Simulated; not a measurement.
# CaO/NaF: band offsets and transmission through a thin layer, part 3 of 5

Aim: the band alignment of CaO/NaF and what a thin layer of the second crystal passes. The lead is CaO rock salt(001) and the layer set into it NaF rock salt(001), on a common net of side 3.369 Å (-1.4 % and +1.4 % against typed lattice constants near PBE's). Layer spacings come from each crystal relaxed along the normal on that net, and the joins take the mean spacing. The first steps treat the bulk crystals alone.

PBE DFT, plane waves, PAW files (the session's first sound run).

So far. Step 5 (The bulk crystal and its band edges, strain 0.0137 …): The searched edges give 5.98 eV, as on the mesh. Step 6 (Transmission through the layer, stack CaO 8 / NaF 2 …): At the listed wavevectors the lead's channels close after -0.06 eV and open again at +3.63 eV (grid energies). At +3.83 eV, 0.2 eV over the upper of these grid energies, the mean transmission is 1.2e-4, and at -0.26 eV it is 0.0092. In the worse lead the potential repeats within 1 meV, which the program lets pass.

### Step 7. Transmission through the layer, stack CaO 8 / NaF 3, barrier thickness 7.05 Å

Level of this step: PBE DFT, plane waves, PAW files; ballistic transmission by layer matching, the first crystal as both leads.

System of this step: CaO (8) / NaF (3). The cell holds 22 atoms: 8 O, 8 Ca, 3 F and 3 Na. Its edges and angles: a = 3.369 Å, b = 3.369 Å, c = 26.596 Å, α = 86.4°, β = 86.4°, γ = 90.0°. Regions: 0: CaO, 16 atoms (8 O and 8 Ca); 1: NaF, 6 atoms (3 F and 3 Na). The structure's axis is c.

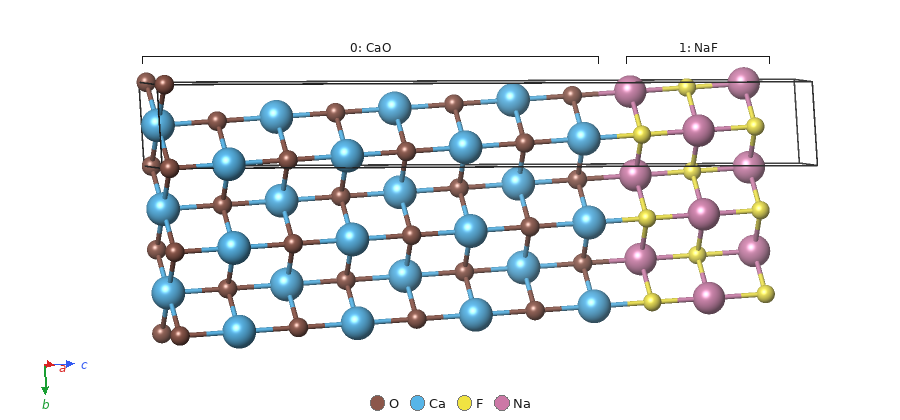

The cell of this step (oxygen brown, calcium blue, fluorine yellow, sodium pink). 1×3×1 cells are drawn. Some periodic images of atoms are drawn too.

A thicker layer on the same net, with the same lead.

Input file input.yaml:

```yaml
crystal:
  lattice:
    - [3.369, 0.0, 0.0]
    - [0.0, 3.369, 0.0]
    - [1.6845, 1.6845, 26.4892375793]
  atoms:
    - { symbol: O, position: [0.0, 0.0, 0.0] }
    - { symbol: Ca, position: [0.5, 0.5, 0.0] }
    - { symbol: O, position: [0.4540250001, 0.4540250001, 0.0919499998] }
    - { symbol: Ca, position: [-0.0459749999, -0.0459749999, 0.0919499998] }
    - { symbol: O, position: [-0.0919499998, -0.0919499998, 0.1838999996] }
    - { symbol: Ca, position: [0.4080500002, 0.4080500002, 0.1838999996] }
    - { symbol: O, position: [0.3620750003, 0.3620750003, 0.2758499995] }
    - { symbol: Ca, position: [-0.1379249997, -0.1379249997, 0.2758499995] }
    - { symbol: O, position: [-0.1838999996, -0.1838999996, 0.3677999993] }
    - { symbol: Ca, position: [0.3161000004, 0.3161000004, 0.3677999993] }
    - { symbol: O, position: [0.2701250004, 0.2701250004, 0.4597499991] }
    - { symbol: Ca, position: [-0.2298749996, -0.2298749996, 0.4597499991] }
    - { symbol: O, position: [-0.2758499995, -0.2758499995, 0.5516999989] }
    - { symbol: Ca, position: [0.2241500005, 0.2241500005, 0.5516999989] }
    - { symbol: O, position: [0.1781750006, 0.1781750006, 0.6436499988] }
    - { symbol: Ca, position: [-0.3218249994, -0.3218249994, 0.6436499988] }
    - { symbol: F, position: [-0.3668458328, -0.3668458328, 0.7336916656] }
    - { symbol: Na, position: [0.1331541672, 0.1331541672, 0.7336916656] }
    - { symbol: F, position: [0.0890875003, 0.0890875003, 0.8218249994] }
    - { symbol: Na, position: [-0.4109124997, -0.4109124997, 0.8218249994] }
    - { symbol: F, position: [-0.4549791666, -0.4549791666, 0.9099583332] }
    - { symbol: Na, position: [0.0450208334, 0.0450208334, 0.9099583332] }
kpoints:
  mp_grid: { grid: [8, 8, 1] }
scf:
  occupations: { method: fixed }
  max_iter: 120
hamiltonian:
  xc: pbe
output:
  eigenvalues: true
  transmission:
    leads: [[6, 8]]
    kpoints: [[0.0, 0.0], [0.5, 0.5]]
    e_range: [-1.5, 5.6]
    de: 0.09
  write_potential: true
  write_density: true
  volumetric_format: npy
  elf: true
```

Started as:

```sh
$ dft run input.yaml --threads 4 --pin off --max-ram 10240MiB --backend cpu --events-out ev --progress --plain --runs-dir out
```

Numbers of over 12 decimals in the logs are rounded to 6 here.

The log of the run:

```text
Warning: crystal.symmetry: narrowed to the stabiliser of the k-point mesh — unitary ops 16 → 4; excluded 12 operations that carry a point of the 8×8×1 mesh (shift [0, 0, 0]) off the mesh (the run samples exactly the mesh kpoints.mp_grid names, as under crystal.symmetry.detect: false, and its converged state has the mesh's symmetry, not the crystal's; ε∞, the Born charges and the force constants of a linear response (`dielectric:` by the response, `phonons.method: dfpt`) are averaged over those of the crystal's operations that the state keeps within a tolerance, where `mesh_tensors`, `unaveraged_element` or `gamma_mean_max_change_ev_ang2` stands beside them; [rest of the remark cut]
[...]
Crystal: 22 atoms, lattice volume = 300.657 Å³
Basis set: ecut = 420 eV, 5877 PW (Γ)
Bands: 110, of which v1, the nominal top of the filled ones, is band 88 counted from 1 (87 counted from 0)
Symmetry: 4 space group operations
k-points: 21 of 64
[...]
SCF iter   1: F=—  HF=-25993.835101 eV  |F-HF|=—  |Δ(HF+E_count)|=         —  Δρ=1.02e-3  dr2=2.92e-2  ethr=1.77e-3  ⟨swp⟩=5.2  Hψ=8543  notcnv=0  defer=393
[...]
SCF iter   8: F=-25993.826646 eV  HF=-25993.826646 eV  |F-HF|=5.83e-8  |Δ(HF+E_count)|=   1.59e-7  Δρ=5.52e-6  dr2=8.59e-8  ethr=5.68e-11  ⟨swp⟩=17.2  Hψ=12791  notcnv=0
SCF 1 converged in 8 iterations: F = -25993.826646 eV  dr2 = 8.59e-8
[...]
transmission: 12 of 86 steps passed
transmission: 20 of 86 steps passed
[...]
transmission: 86 of 86 steps passed
SCF converged after 8 iterations
Free energy (F): -25993.826646 eV
[...]
Internal energy: -25993.826646 eV  (E = F + TS)
E sigma→0 (E₀):  -25993.826646 eV
Fermi energy:    6.733080 eV
[...]
--- Band table (eV; the first three rows and the last of 21) ---
  k-point 0: bands = [... 84 lower, 6.7115, 6.7115, 6.7331, 6.7331, 9.9741, 10.4659, 10.6239, 10.8741, ... 18 higher]
  k-point 1: bands = [... 84 lower, 6.4701, 6.5168, 6.5350, 6.5515, 10.2904, 10.9044, 11.0503, 11.2801, ... 18 higher]
  k-point 2: bands = [... 84 lower, 6.1342, 6.1490, 6.1561, 6.3132, 11.1077, 11.9715, 12.0889, 12.2287, ... 18 higher]
  k-point 20: bands = [... 84 lower, 6.2623, 6.2633, 6.3062, 6.3063, 10.4949, 10.4951, 10.9160, 10.9165, ... 18 higher]
--- Transmission ---
  basis      : 97 plane waves across, 43 finite elements along
  points     : 2, as listed
[...]
channels       : 0.000000e0 a spin
[...]
slowest decay  : 0.2939 /Å at (0.0000, 0.0000)
  junction   : crystal 0 to crystal 0, 8.75 to 32.80 Å
    transmission   : 0.000000e0 a spin
[...]
```

The job ended after 14 s (4 threads of Arm Neoverse V2, shared host; peak memory 1.2 GiB; 55 s of CPU time).

Numbers from this step:

| Quantity | Value |
| --- | --- |
| free energy | -25993.8266 eV |
| Fermi energy | 6.733 eV |
| gap on the k-mesh | 3.241 eV |
| potential step in the lower lead | 0.9 meV |

One spin. The transmission, mean over the listed wavevectors by energy, zero at the highest filled level on the SCF mesh:

```
energy (eV)  transmission, mean over the listed wavevectors
     -1.500                                          4.5e-4
     -0.960                                         0.00221
     -0.510                                         0.00180
      0.030                                               0
      0.480                                               0
      1.020                                               0
      1.470                                               0
      2.010                                               0
      2.460                                               0
      3.000                                               0
      3.540                                               0
      3.990                                          1.3e-6
      4.530                                          2.4e-6
      4.980                                           0.227
      5.520                                           0.438
```

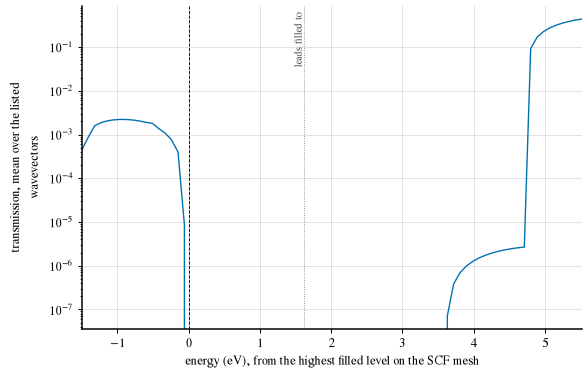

Transmission, mean over the listed wavevectors against energy.

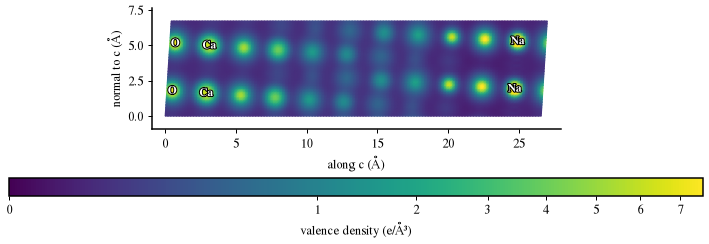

Valence density in the ca plane at fractional y = 0.000, with atoms of O and Ca and Na within 0.2 Å of it. It is the smooth field of the valence electrons, not physical close to the nuclei. The map starts off the cell's origin, so that atoms lie inside it. The colour scale is stretched toward low values.

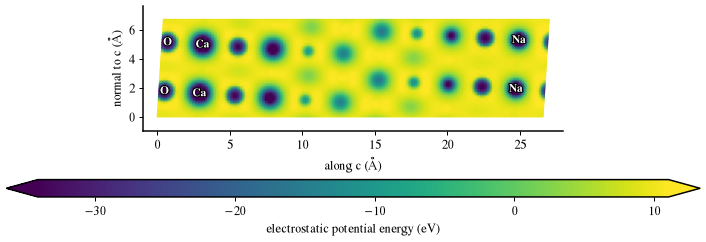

Electrostatic potential energy in the ca plane at fractional y = 0.000, with atoms of O and Ca and Na within 0.2 Å of it. With pseudopotentials it is smooth inside the atoms' cores, unlike the true potential. The map starts off the cell's origin, so that atoms lie inside it.

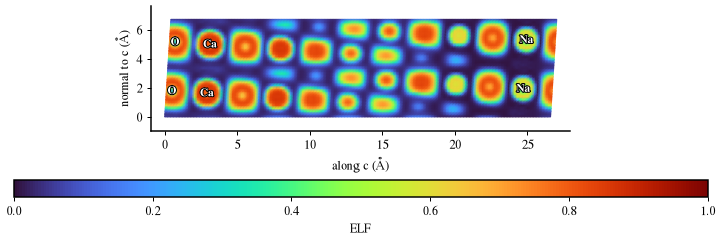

ELF in the ca plane at fractional y = 0.000, with atoms of O and Ca and Na within 0.2 Å of it. It is the smooth field of the valence electrons, not physical close to the nuclei. The map starts off the cell's origin, so that atoms lie inside it.

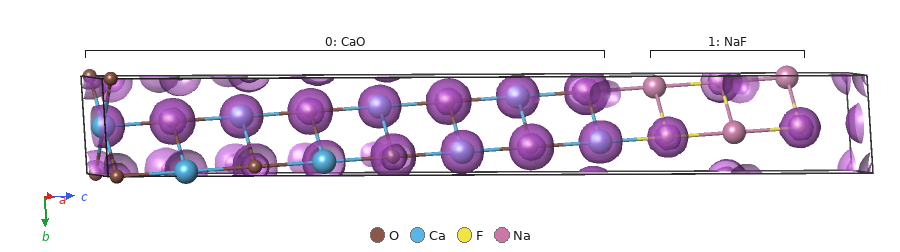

Surface of ELF = 0.79.

At the listed wavevectors the lead's channels close after -0.06 eV and open again at +3.63 eV (grid energies). At +3.83 eV, 0.2 eV over the upper of these grid energies, the mean transmission is 7.6e-7, and at -0.26 eV it is 8.3e-4. In the worse lead the potential repeats within 0.9 meV, which the program lets pass.

### Step 8. T(E) of the stack, stack CaO 8 / NaF 5, barrier thickness 11.72 Å

System of this step: CaO (8) / NaF (5). The cell holds 26 atoms: 8 O, 8 Ca, 5 F and 5 Na. Its edges and angles: a = 3.369 Å, b = 3.369 Å, c = 31.249 Å, α = 86.9°, β = 86.9°, γ = 90.0°. Regions: 0: CaO, 16 atoms (8 O and 8 Ca); 1: NaF, 10 atoms (5 F and 5 Na). The structure's axis is c.

A thicker layer on the same net, with the same lead.

Input file input.yaml:

```yaml
crystal:
  lattice:
    - [3.369, 0.0, 0.0]
    - [0.0, 3.369, 0.0]
    - [1.6845, 1.6845, 31.1584072151]
  atoms:
    - { symbol: O, position: [0.0, 0.0, 0.0] }
    - { symbol: Ca, position: [0.5, 0.5, 0.0] }
    - { symbol: O, position: [0.4609144753, 0.4609144753, 0.0781710494] }
    - { symbol: Ca, position: [-0.0390855247, -0.0390855247, 0.0781710494] }
    - { symbol: O, position: [-0.0781710494, -0.0781710494, 0.1563420989] }
    - { symbol: Ca, position: [0.4218289506, 0.4218289506, 0.1563420989] }
    - { symbol: O, position: [0.3827434258, 0.3827434258, 0.2345131483] }
    - { symbol: Ca, position: [-0.1172565742, -0.1172565742, 0.2345131483] }
    - { symbol: O, position: [-0.1563420989, -0.1563420989, 0.3126841977] }
    - { symbol: Ca, position: [0.3436579011, 0.3436579011, 0.3126841977] }
    - { symbol: O, position: [0.3045723764, 0.3045723764, 0.3908552472] }
    - { symbol: Ca, position: [-0.1954276236, -0.1954276236, 0.3908552472] }
    - { symbol: O, position: [-0.2345131483, -0.2345131483, 0.4690262966] }
    - { symbol: Ca, position: [0.2654868517, 0.2654868517, 0.4690262966] }
    - { symbol: O, position: [0.226401327, 0.226401327, 0.547197346] }
    - { symbol: Ca, position: [-0.273598673, -0.273598673, 0.547197346] }
    - { symbol: F, position: [-0.3118730156, -0.3118730156, 0.6237460312] }
    - { symbol: Na, position: [0.1881269844, 0.1881269844, 0.6237460312] }
    - { symbol: F, position: [0.1506638239, 0.1506638239, 0.6986723521] }
    - { symbol: Na, position: [-0.3493361761, -0.3493361761, 0.6986723521] }
    - { symbol: F, position: [-0.3867993365, -0.3867993365, 0.773598673] }
    - { symbol: Na, position: [0.1132006635, 0.1132006635, 0.773598673] }
    - { symbol: F, position: [0.075737503, 0.075737503, 0.8485249939] }
    - { symbol: Na, position: [-0.424262497, -0.424262497, 0.8485249939] }
    - { symbol: F, position: [-0.4617256574, -0.4617256574, 0.9234513148] }
    - { symbol: Na, position: [0.0382743426, 0.0382743426, 0.9234513148] }
kpoints:
  mp_grid: { grid: [8, 8, 1] }
scf:
  occupations: { method: fixed }
  max_iter: 120
hamiltonian:
  xc: pbe
output:
  eigenvalues: true
  transmission:
    leads: [[6, 8]]
    kpoints: [[0.0, 0.0], [0.5, 0.5]]
    e_range: [-1.5, 5.6]
    de: 0.09
  write_potential: true
  write_density: true
  volumetric_format: npy
```

The log of the run:

```text
[...]
Crystal: 26 atoms, lattice volume = 353.653 Å³
Basis set: ecut = 420 eV, 6933 PW (Γ)
Bands: 130, of which v1, the nominal top of the filled ones, is band 104 counted from 1 (103 counted from 0)
Symmetry: 4 space group operations
k-points: 21 of 64
[...]
k-point 20: bands = [... 100 lower, 5.8408, 5.8410, 5.8844, 5.8844, 10.0731, 10.0731, 10.4943, 10.4943, ... 22 higher]
--- Transmission ---
  basis      : 97 plane waves across, 51 finite elements along
  points     : 2, as listed
[...]
channels       : 0.000000e0 a spin
[...]
slowest decay  : 0.2872 /Å at (0.0000, 0.0000)
  junction   : crystal 0 to crystal 0, 8.75 to 37.47 Å
    transmission   : 0.000000e0 a spin
[...]
[key lines of the parts left out:]
SCF converged after 9 iterations
Free energy (F): -30588.682459 eV
Fermi energy:    6.311155 eV
```

Wall time 20 s (4 threads); peak memory 1.5 GiB; 77 s of CPU time.

One spin. Transmission, mean over the listed wavevectors against energy, zero at the highest filled level on the SCF mesh:

```
energy (eV)  transmission, mean over the listed wavevectors
     -1.500                                          3.6e-6
     -0.960                                          1.6e-5
     -0.510                                          1.2e-5
      0.030                                               0
      0.480                                               0
      1.020                                               0
      1.470                                               0
      2.010                                               0
      2.460                                               0
      3.000                                               0
      3.540                                               0
      3.990                                         5.6e-11
      4.530                                         1.1e-10
      4.980                                           0.227
      5.520                                           0.476
```

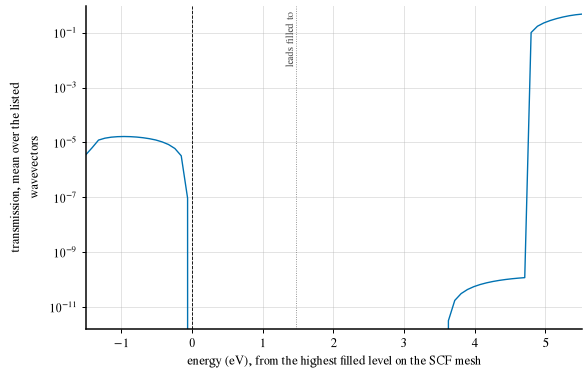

Transmission, mean over the listed wavevectors, plotted against energy.

At the listed wavevectors the lead's channels close after -0.06 eV and open again at +3.63 eV (grid energies). At +3.83 eV, 0.2 eV over the upper of these grid energies, the mean transmission is 3.4e-11, and at -0.26 eV it is 6.6e-6. In the worse lead the potential repeats within 0.8 meV, which the program lets pass.

### Step 9. T(E) of the stack, stack CaO 8 / NaF 7, barrier thickness 16.39 Å

System of this step: CaO (8) / NaF (7). The cell holds 30 atoms: 8 O, 8 Ca, 7 F and 7 Na. Its edges and angles: a = 3.369 Å, b = 3.369 Å, c = 35.907 Å, α = 87.3°, β = 87.3°, γ = 90.0°. Regions: 0: CaO, 16 atoms (8 O and 8 Ca); 1: NaF, 14 atoms (7 F and 7 Na). The structure's axis is c.

A thicker layer on the same net, with the same lead.

Input file input.yaml:

```yaml
crystal:
  lattice:
    - [3.369, 0.0, 0.0]
    - [0.0, 3.369, 0.0]
    - [1.6845, 1.6845, 35.8275768509]
  atoms:
    - { symbol: O, position: [0.0, 0.0, 0.0] }
    - { symbol: Ca, position: [0.5, 0.5, 0.0] }
    - { symbol: O, position: [0.4660082316, 0.4660082316, 0.0679835368] }
    - { symbol: Ca, position: [-0.0339917684, -0.0339917684, 0.0679835368] }
    - { symbol: O, position: [-0.0679835368, -0.0679835368, 0.1359670737] }
    - { symbol: Ca, position: [0.4320164632, 0.4320164632, 0.1359670737] }
    - { symbol: O, position: [0.3980246947, 0.3980246947, 0.2039506105] }
    - { symbol: Ca, position: [-0.1019753053, -0.1019753053, 0.2039506105] }
    - { symbol: O, position: [-0.1359670737, -0.1359670737, 0.2719341474] }
    - { symbol: Ca, position: [0.3640329263, 0.3640329263, 0.2719341474] }
    - { symbol: O, position: [0.3300411579, 0.3300411579, 0.3399176842] }
    - { symbol: Ca, position: [-0.1699588421, -0.1699588421, 0.3399176842] }
    - { symbol: O, position: [-0.2039506105, -0.2039506105, 0.407901221] }
    - { symbol: Ca, position: [0.2960493895, 0.2960493895, 0.407901221] }
    - { symbol: O, position: [0.2620576211, 0.2620576211, 0.4758847579] }
    - { symbol: Ca, position: [-0.2379423789, -0.2379423789, 0.4758847579] }
    - { symbol: F, position: [-0.2712286812, -0.2712286812, 0.5424573624] }
    - { symbol: Na, position: [0.2287713188, 0.2287713188, 0.5424573624] }
    - { symbol: F, position: [0.1961904827, 0.1961904827, 0.6076190346] }
    - { symbol: Na, position: [-0.3038095173, -0.3038095173, 0.6076190346] }
    - { symbol: F, position: [-0.3363903534, -0.3363903534, 0.6727807068] }
    - { symbol: Na, position: [0.1636096466, 0.1636096466, 0.6727807068] }
    - { symbol: F, position: [0.1310288105, 0.1310288105, 0.7379423789] }
    - { symbol: Na, position: [-0.3689711895, -0.3689711895, 0.7379423789] }
    - { symbol: F, position: [-0.4015520256, -0.4015520256, 0.8031040511] }
    - { symbol: Na, position: [0.0984479744, 0.0984479744, 0.8031040511] }
    - { symbol: F, position: [0.0658671383, 0.0658671383, 0.8682657233] }
    - { symbol: Na, position: [-0.4341328617, -0.4341328617, 0.8682657233] }
    - { symbol: F, position: [-0.4667136977, -0.4667136977, 0.9334273955] }
    - { symbol: Na, position: [0.0332863023, 0.0332863023, 0.9334273955] }
kpoints:
  mp_grid: { grid: [8, 8, 1] }
scf:
  occupations: { method: fixed }
  max_iter: 120
hamiltonian:
  xc: pbe
output:
  eigenvalues: true
  dos: { projected: true, e_range: [-5, 7], de: 0.05 }
  transmission:
    leads: [[6, 8]]
    kpoints: [[0.0, 0.0], [0.5, 0.5]]
    e_range: [-1.5, 5.6]
    de: 0.09
  write_potential: true
  write_density: true
  volumetric_format: npy
checkpoint:
  write: b7.run
  compress: false
  write_wavefunctions: false
```

The log of the run:

```text
[...]
Crystal: 30 atoms, lattice volume = 406.649 Å³
Basis set: ecut = 420 eV, 7971 PW (Γ)
Bands: 150, of which v1, the nominal top of the filled ones, is band 120 counted from 1 (119 counted from 0)
Symmetry: 4 space group operations
k-points: 21 of 64
[...]
k-point 20: bands = [... 116 lower, 5.5288, 5.5288, 5.5722, 5.5723, 9.7609, 9.7609, 10.1823, 10.1823, ... 26 higher]
--- Transmission ---
  basis      : 97 plane waves across, 58 finite elements along
  points     : 2, as listed
[...]
channels       : 0.000000e0 a spin
[...]
slowest decay  : 0.2832 /Å at (0.0000, 0.0000)
  junction   : crystal 0 to crystal 0, 8.75 to 42.14 Å
    transmission   : 0.000000e0 a spin
[...]
[key lines of the parts left out:]
SCF converged after 9 iterations
Free energy (F): -35183.540311 eV
Fermi energy:    5.999136 eV
```

Wall time 29 s (4 threads); peak memory 1.8 GiB; 1.8 min of CPU time.

One spin. Table of transmission, mean over the listed wavevectors by energy, zero at the highest filled level on the SCF mesh:

```
energy (eV)  transmission, mean over the listed wavevectors
     -1.500                                          3.0e-8
     -0.960                                          1.2e-7
     -0.510                                          9.4e-8
      0.030                                               0
      0.480                                               0
      1.020                                               0
      1.470                                               0
      2.010                                               0
      2.460                                               0
      3.000                                               0
      3.540                                               0
      3.990                                         2.5e-15
      4.530                                         4.9e-15
      4.980                                           0.227
      5.520                                           0.499
```

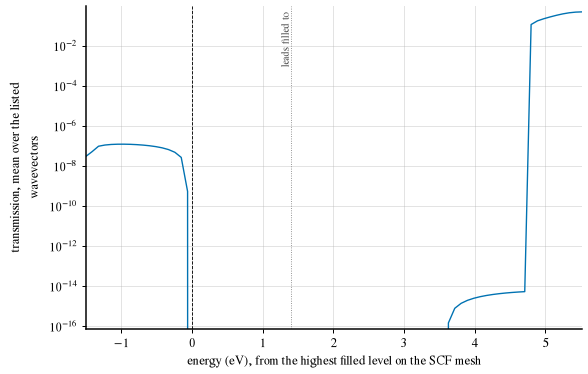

Transmission, mean over the listed wavevectors, plotted against energy.

At the listed wavevectors the lead's channels close after -0.06 eV and open again at +3.63 eV (grid energies). At +3.83 eV, 0.2 eV over the upper of these grid energies, the mean transmission is 1.5e-15, and at -0.26 eV it is 5.3e-8. In the worse lead the potential repeats within 0.9 meV, which the program lets pass.

### Step 10. Side by side

Times are for 4 threads of Arm Neoverse V2, shared host. The series side by side:

```
no.  barrier thickness (Å)  potential step in the lower lead (meV)   time  memory (GiB)
  1                   4.72                                       1  9.3 s          0.95
  2                   7.05                                     0.9   14 s           1.2
  3                  11.72                                     0.8   20 s           1.5
  4                  16.39                                     0.9   29 s           1.8
```

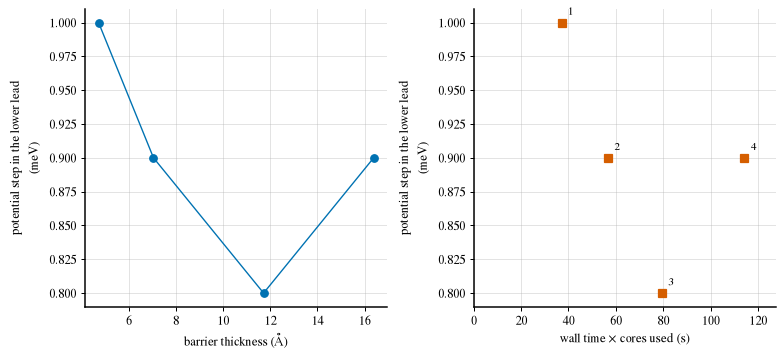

The series as plots; the last panel sets the first result against cost, with the runs numbered as in the table.

The runs together. Table of transmission, mean over the listed wavevectors by energy, zero at the highest filled level on the SCF mesh:

```
energy (eV)     4.72     7.05    11.72    16.39
     -1.500  0.00375   4.5e-4   3.6e-6   3.0e-8
     -0.960   0.0243  0.00221   1.6e-5   1.2e-7
     -0.510   0.0199  0.00180   1.2e-5   9.4e-8
      0.030        0        0        0        0
      0.480        0        0        0        0
      1.020        0        0        0        0
      1.470        0        0        0        0
      2.010        0        0        0        0
      2.460        0        0        0        0
      3.000        0        0        0        0
      3.540        0        0        0        0
      3.990   2.0e-4   1.3e-6  5.6e-11  2.5e-15
      4.530   3.8e-4   2.4e-6  1.1e-10  4.9e-15
      4.980    0.500    0.227    0.227    0.227
      5.520    0.475    0.438    0.476    0.499
```

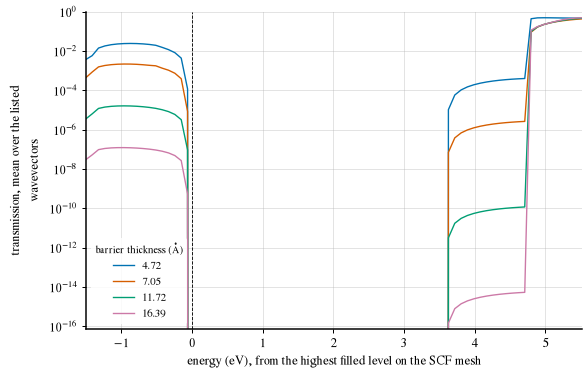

Transmission, mean over the listed wavevectors, plotted against energy.

[end of part 3 of 5]

[Logs are printed without paths, hosts, clocks, repeated set-up lines and the standing remarks that a program may print on its own settings, such as how far it seeks lower states.]

[Hosts, paths, dates, database ids (printed as entryN), source tags and the programs' standing remarks are cut or masked in the printed files.]
